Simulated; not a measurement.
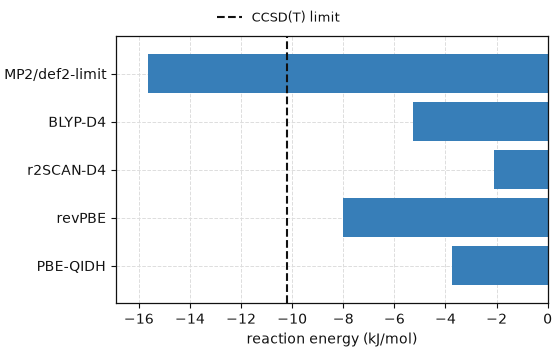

Electronic reaction energy of C₅H₇NO (Cc1cc(C)on1) + InNH₃Br ([NH2][InH][Br]) → CH₅BrInN ([CH3][In]([NH2])[Br]) + C₄H₅NO (Cc1ccon1) (SMILES in brackets) at several levels (functionals in def2-TZVPP unless a basis is named), isolated molecules at PBE0-D4 triple-zeta geometries, minima by their frequencies, no zero-point or thermal terms. The line is frozen-core CCSD(T) at the basis limit (MP2 extrapolated from triple and quadruple zeta, plus CCSD(T) less MP2 in a smaller set). PBE-QIDH holds a correlation term that converges slowly with the basis, so part of the distance to the limit is basis error. No dispersion term is added to revPBE and PBE-QIDH. Core potentials past Kr.

Q: What do zero-point energy and temperature add?

A: Zero-point change 5.2 kJ/mol; at 298.15 K and 1 bar the CCSD(T) limit plus thermal terms gives an enthalpy of reaction of −3.9 and a free energy of −8.6 kJ/mol (harmonic PBE0-D4 modes, ideal gas).

Q: Give the values.

A:
```
         level  kJ/mol  less CCSD(T) limit
MP2/def2-limit   −15.6                −5.4
       BLYP-D4    −5.3                 4.9
     r2SCAN-D4    −2.1                 8.1
        revPBE    −8.0                 2.2
      PBE-QIDH    −3.7                 6.5
 CCSD(T) limit   −10.2                 0.0
```

Note: no scalar relativity up to krypton; outer-core shells are correlated without core-valence functions, which makes the correlated values less sure; spin-orbit coupling is left out, and with In it can shift these values.
